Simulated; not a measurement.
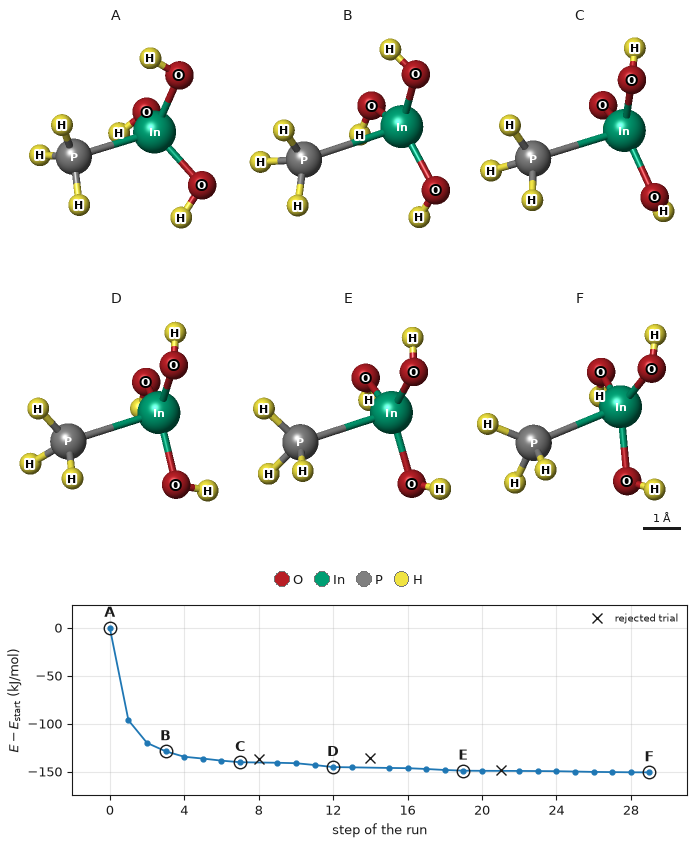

Frames of a relaxation of InPH6O3 (coarse preliminary run), marked on the history of the run. Style: ball-and-stick. Shown from a free direction.

The start comes from a force field.

Computed with an electronic-structure code, RKS PBE-D4/def2-SVP.

Input
```yaml
crystal:
  periodic: [false, false, false]
  atoms:
    - {symbol: O, position_ang: [-1.133700, 0.686900, 2.009100]}
    - {symbol: In, position_ang: [0.002600, -0.355400, 0.787200]}
    - {symbol: O, position_ang: [1.809600, -0.493400, 1.586500]}
    - {symbol: O, position_ang: [-0.697600, -2.183600, 0.554000]}
    - {symbol: P, position_ang: [0.167500, 0.752100, -1.444200]}
    - {symbol: H, position_ang: [-1.830300, 1.178200, 1.383400]}
    - {symbol: H, position_ang: [2.484900, -0.464900, 0.829300]}
    - {symbol: H, position_ang: [-1.319500, -2.099600, -0.243300]}
    - {symbol: H, position_ang: [-0.567700, 1.975200, -1.358500]}
    - {symbol: H, position_ang: [1.517200, 1.042100, -1.688200]}
    - {symbol: H, position_ang: [-0.367700, -0.094500, -2.394600]}
basis:
  gaussian: {orbitals: def2-SVP}
hamiltonian: {xc: pbe, dispersion: d4}
relax: {f_tol: 0.03, max_steps: 200}
```

Launched with:
```bash
dft run in.yaml --threads 4 --pin off --events-out ev --progress --plain --max-ram 11315MiB
```

> What happens along the run?

After 26 accepted moves (29 points after the start) the energy has fallen by 150.7 kJ/mol. Largest force component: 3 eV/Å at the start, 0.0094 eV/Å at the end. The line search rejected the trial steps at points 8, 14, 21 of the run, counted from 0. The atom that moves furthest after the best rigid fit is H11 (1.30 Å). By element the largest moves are H 1.30 Å, O 1.16 Å, In 0.29 Å, P 0.16 Å. Among the contacts that change: In2–P5 2.497 → 2.836 Å, O1–In2 1.967 → 2.051 Å, O1–H6 1.057 → 0.978 Å, In2–O4 1.972 → 2.032 Å. Bond angles that change, for instance: O1–In2–P5 111.0° → 73.8°, In2–P5–H10 108.1° → 138.0°, H10–P5–H11 112.3° → 97.5°. Among other motions, groups turn about In2–P5 by about 65°. Cost: 35 s on 4 threads of Arm Neoverse V2 (shared host). From step 0 to 3: In2 moves most (0.46 Å), energy −128.8 kJ/mol. From step 3 to 7: H8 moves most (0.65 Å), energy −11.4 kJ/mol. From step 7 to 12: O1 moves most (0.46 Å), energy −5.07 kJ/mol. From step 12 to 19: H6 moves most (0.59 Å), energy −3.77 kJ/mol. From step 19 to 29: H6 moves most (0.55 Å), energy −1.73 kJ/mol.

| step | E − E(0), kJ/mol | largest force component, eV/Å | note |
| --- | --- | --- | --- |
| 0 | 0.00 | 2.9924 |  |
| 1 | -96.34 | 0.9688 |  |
| 2 | -120.01 | 0.4183 |  |
| 3 | -128.76 | 0.1990 |  |
| 4 | -134.45 | 0.0763 |  |
| 5 | -136.33 | 0.2474 |  |
| 6 | -138.50 | 0.3468 |  |
| 7 | -140.14 | 0.0600 |  |
| 8 | -136.76 | 1.1065 | rejected |
| 9 | -140.71 | 0.1252 |  |
| 10 | -141.18 | 0.4468 |  |
| 11 | -143.04 | 0.3027 |  |
| 12 | -145.21 | 0.1385 |  |
| 13 | -145.47 | 0.1928 |  |
| 14 | -135.30 | 2.7272 | rejected |
| 15 | -146.12 | 0.0362 |  |
| 16 | -146.34 | 0.4516 |  |
| 17 | -147.20 | 0.0901 |  |
| 18 | -148.24 | 0.0863 |  |
| 19 | -148.98 | 0.0332 |  |
| 20 | -149.11 | 0.0478 |  |
| 21 | -147.78 | 0.7553 | rejected |
| 22 | -149.23 | 0.0361 |  |
| 23 | -149.36 | 0.1436 |  |
| 24 | -149.51 | 0.1158 |  |
| 25 | -149.86 | 0.3002 |  |
| 26 | -150.25 | 0.2361 |  |
| 27 | -150.45 | 0.2842 |  |
| 28 | -150.65 | 0.1091 |  |
| 29 | -150.71 | 0.0094 |  |
